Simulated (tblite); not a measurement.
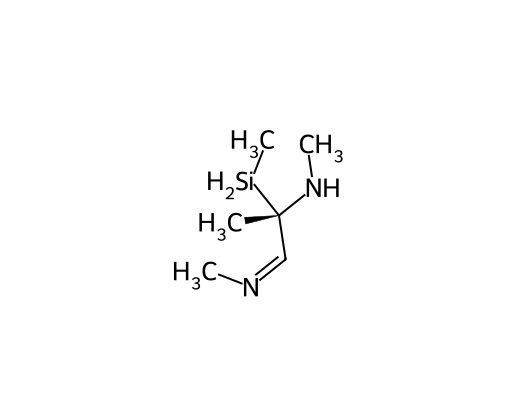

The drawing above gives the connectivity. Computed geometry: GFN2-xTB optimisation. A GFN2-xTB frequency run at this geometry shows a minimum.

Describe the 3D structure.

The molecule is C₆H₁₆N₂Si. Its SMILES string is `C/N=C\[C@@](C)(NC)[SiH2]C`. It has no ring. Among its groups: secondary amine, imine, Si–H bond. This geometry has C1 symmetry. Coordination: 5 C tetrahedral; 1 N bent; 1 C trigonal planar; 1 N trigonal pyramidal; 1 Si tetrahedral.

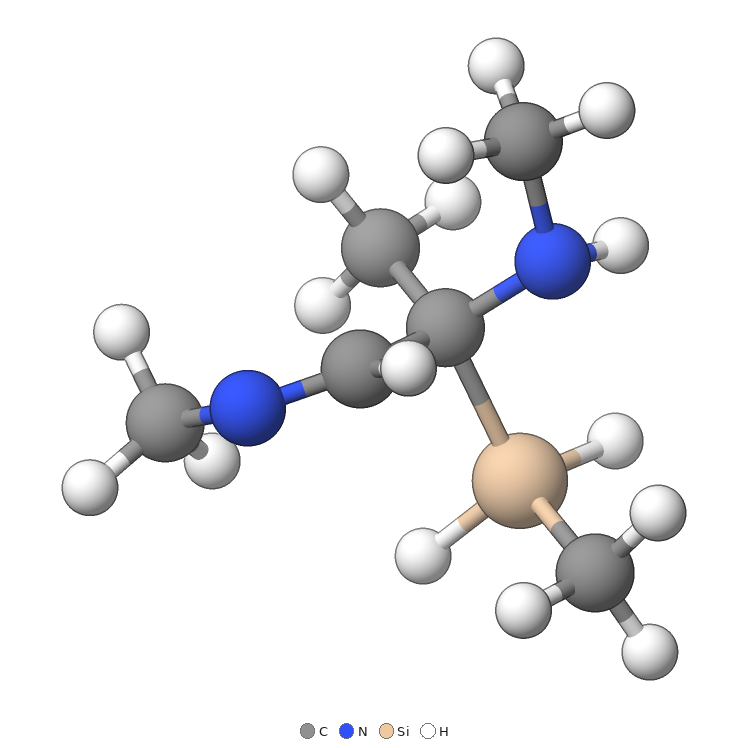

The GFN2-xTB harmonic vibrations run behind this (25 atoms in its input) took 1.4 s (wall time) on one thread of Arm Neoverse V1, with a peak memory of 0.18 GiB. The host was shared, so the time is rough.
